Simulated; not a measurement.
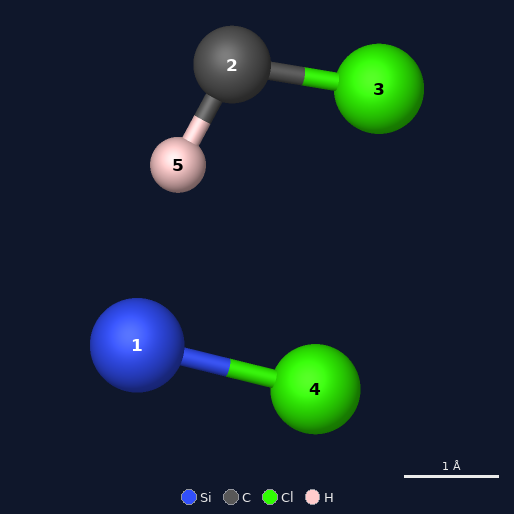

The atoms are numbered. The species has charge +1 and is a spin singlet. The geometry was computed by an optimisation with PBE-D4/def2-SVP. No frequency run is at hand to confirm it as a minimum.

What are the angles Cl3–C2–H5?

```tsv
angle	degrees
Cl3–C2–H5	107.8
```

The calculation behind this (5 atoms in its input) needed 68 s (wall time) on 2 threads of Arm Neoverse V2. The host was shared, and the program was a development build.
